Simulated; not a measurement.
# FH6OPSi2: single point in a Gaussian basis

The task is a single point in a Gaussian basis, for FH6OPSi2. SMILES: F[SiH2]OP[SiH3].

All numbers are computed with an electronic-structure code, driven from Python. Level of theory: MP2/def2-TZVP.

## Step 1: The system

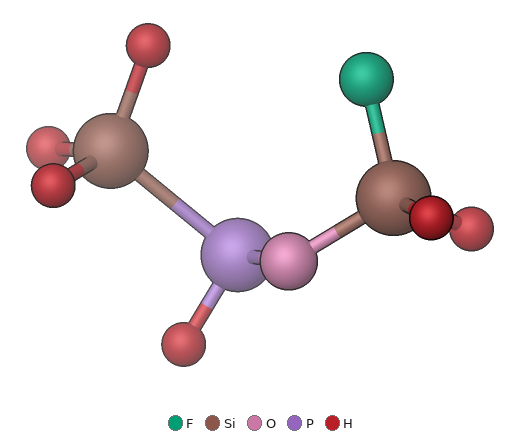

The structure that the script starts from, seen from a chosen angle (fluorine teal, silicon brown, oxygen pink, phosphorus purple, hydrogen red).

No structure file is read: the coordinates are typed or built in the script.

## Step 2: Script

Contents of run_energy.py:

```python
# -*- coding: utf-8 -*-
"""Single point of FH6OPSi2."""

import dft as az

geometry_ang = [
    ("F", (-1.1739, 0.8084, 1.7667)),
    ("Si", (-0.9271, 1.7965, 0.4931)),
    ("O", (0.1953, 1.0724, -0.479)),
    ("P", (-0.2015, -0.2916, -1.1721)),
    ("Si", (0.8406, -1.8376, 0.0165)),
    ("H", (-2.1842, 2.0649, -0.2554)),
    ("H", (-0.3697, 3.0965, 0.996)),
    ("H", (0.6429, -0.2881, -2.2829)),
    ("H", (0.7231, -3.1247, -0.6099)),
    ("H", (0.2613, -1.9176, 1.4201)),
    ("H", (2.2584, -1.4363, 0.1274)),
]
system = az.Crystal.molecule()
for symbol, xyz in geometry_ang:
    system = system.atom(symbol, xyz)

model = (
    system.calculation()
    .basis(gaussian="def2-TZVP")
    .correlation("MP2")
)
done = model.run()
report = done.report

print(f"E = {report['free_energy_ev']:.6f} eV = {report['free_energy_ev'] / 27.211386246:.7f} Ha")
print("converged:", report["converged"], " doubts:", report["published_state_doubts"] or "none")

parts = report["correlation"]
for name in ("random_phase", "coupled_cluster", "perturbative"):
    if name in parts:
        print(f"{name:16s} {parts[name]['energy']['hartree']:12.7f} Ha")
if "second_order" in parts:
    pair = parts["second_order"]
    print(f"MP2 same spin {pair['same_spin']['hartree']:.7f} Ha, opposite spin {pair['opposite_spin']['hartree']:.7f} Ha")

state = report["mean_field"]["state"]
print(f"mean field: {state['energy']['hartree']:.7f} Ha, <S^2> = {abs(state['spin_squared']):.4f}, stability: {state.get('stability', {}).get('kind')}")
```

## Step 3: Launch

Run with:

```
> python run_energy.py
```

Log:

```text
E = -29864.010468 eV = -1097.4821422 Ha
converged: True  doubts: none
MP2 same spin -0.1962339 Ha, opposite spin -0.6629430 Ha
mean field: -1096.6229652 Ha, <S^2> = 0.0000, stability: minimum
```

It took 3.1 s on 1 thread of AMD EPYC 9R45 (Zen 5), shared host; peak memory 0.51 GiB.

## Step 4: The run's own record

The report of the run holds:

```
                              item         value
                 SCF cycles in all            15
orbitals (without the frozen core)           192
                 total energy (eV)  -29864.01047
```

## Step 5: Again, from the shell

The engine's input of that run, saved to a file, gives the whole log.

Contents of input.yaml:

```yaml
crystal:
  periodic: [false, false, false]
  atoms:
    - { symbol: F, position_ang: [-1.1739, 0.8084, 1.7667] }
    - { symbol: Si, position_ang: [-0.9271, 1.7965, 0.4931] }
    - { symbol: O, position_ang: [0.1953, 1.0724, -0.479] }
    - { symbol: P, position_ang: [-0.2015, -0.2916, -1.1721] }
    - { symbol: Si, position_ang: [0.8406, -1.8376, 0.0165] }
    - { symbol: H, position_ang: [-2.1842, 2.0649, -0.2554] }
    - { symbol: H, position_ang: [-0.3697, 3.0965, 0.996] }
    - { symbol: H, position_ang: [0.6429, -0.2881, -2.2829] }
    - { symbol: H, position_ang: [0.7231, -3.1247, -0.6099] }
    - { symbol: H, position_ang: [0.2613, -1.9176, 1.4201] }
    - { symbol: H, position_ang: [2.2584, -1.4363, 0.1274] }
basis:
  gaussian: { orbitals: def2-TZVP }
correlation:
  method: mp2
```

Run with:

```
> dft run input.yaml --threads 1 --pin off --max-ram 4096MiB --backend cpu --events-out ev --progress --plain --runs-dir out
```

Log:

```text
Warning: RAYON_NUM_THREADS=1 ignored (pool sized by the plan → 1); use --threads N
Engine: dft, x86_64-unknown-linux-gnu
Functional definition: HF
  exchange = exact_x
  correlation = 0
1361 factors; integrals over basis functions are off by at most 1.1e-3 eV
mean field evaluation 1: about -29836.4998 eV, gradient 4.1e1 eV
mean field evaluation 2: about -29836.8057 eV, gradient 4.1e1 eV
mean field evaluation 4: about -29840.5490 eV, gradient 4.0e0 eV
mean field evaluation 8: about -29840.6304 eV, gradient 4.1e-1 eV
mean field -29840.63107293 eV, -1096.6229652238 hartree, gradient 8.4e-6 eV, S^2 0.000000; 0 other end points of the search recorded, 0 dependent functions left out
17 core orbitals not correlated: weight in the atoms' cores, before any rotation towards them, 1.000 or more for the frozen orbitals, at most 0.000 for the correlated occupied ones
reference -29840.63107293 eV, -1096.6229652238 hartree; 16, 16 occupied and 176, 176 virtual orbitals, 1361 factors
second order -23.37939553 eV of doubles, -0.00000000 eV of singles
Total energy: -29864.01046845 eV, -1097.4821421623 hartree
```

Wall time 3 s (1 thread of AMD EPYC 9R45 (Zen 5), shared host); peak memory 0.45 GiB.

Script and command line differ by 0.000 meV in the energy.

## Step 6: Outcome

```
    quantity           value
total energy  -29864.0105 eV
```

What this shows: The run converged in 15 cycles with 192 orbitals. The geometry is a force-field or estimated start, not a minimum of this method, and the basis set is short of its limit.
